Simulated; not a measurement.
# FGeH5S: the cost of one run

Program: an electronic-structure code. Level of theory: RKS PBE0/def2-SVP. These are calculated values, not measurements.

**1. Starting point**

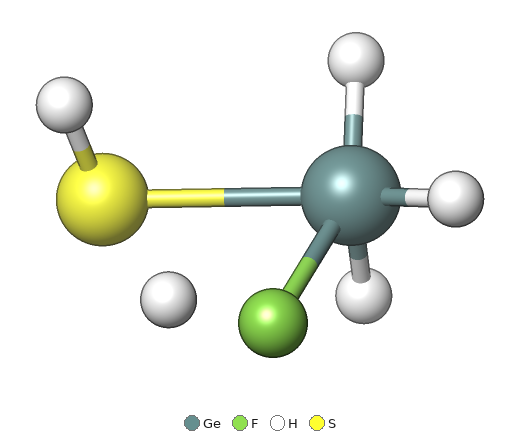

The starting structure, seen from a chosen angle (germanium teal, fluorine green, hydrogen white, sulfur yellow).

Coordinates:

```xyz
8

Ge   -0.5338    0.1518   -0.7496
F     1.1446   -1.1010   -0.4863
H     0.0864    0.2154   -2.1261
H    -1.1912    1.5248   -0.5484
H    -1.5026   -0.9765   -0.5871
H     1.0914   -0.9126    0.6986
S     0.0528    0.0283    1.8107
H     0.8525    1.0699    1.9881
```

**2. Pulling towards end A**

Springs on the bonds that form and break draw the guess towards this end; the thresholds are loose.

input.yaml reads:

```yaml
crystal:
  periodic: [false, false, false]
  atoms:
    - { symbol: Ge, position_ang: [-0.5338, 0.1518, -0.7496] }
    - { symbol: F, position_ang: [1.1446, -1.101, -0.4863] }
    - { symbol: H, position_ang: [0.0864, 0.2154, -2.1261] }
    - { symbol: H, position_ang: [-1.1912, 1.5248, -0.5484] }
    - { symbol: H, position_ang: [-1.5026, -0.9765, -0.5871] }
    - { symbol: H, position_ang: [1.0914, -0.9126, 0.6986] }
    - { symbol: S, position_ang: [0.0528, 0.0283, 1.8107] }
    - { symbol: H, position_ang: [0.8525, 1.0699, 1.9881] }
basis:
  gaussian: { orbitals: def2-SVP }
hamiltonian:
  xc: pbe0
relax:
  f_tol: 0.15
  max_steps: 25
  restrain:
    - { distance: [0, 6], at: 3.55, k: 30.0 }
    - { distance: [5, 1], at: 2.18, k: 30.0 }
    - { distance: [0, 1], at: 1.77, k: 30.0 }
    - { distance: [5, 6], at: 1.36, k: 30.0 }
```

On the command line:

```bash
> dft run input.yaml --threads 2 --pin off --max-ram 3072MiB --backend cpu --events-out ev --progress --plain --runs-dir out
```

Q: Estimate wall time and peak memory on 2 threads of Intel Xeon Platinum 8488C (Sapphire Rapids), shared host.

About 18 s, with a peak of 0.2 GiB.
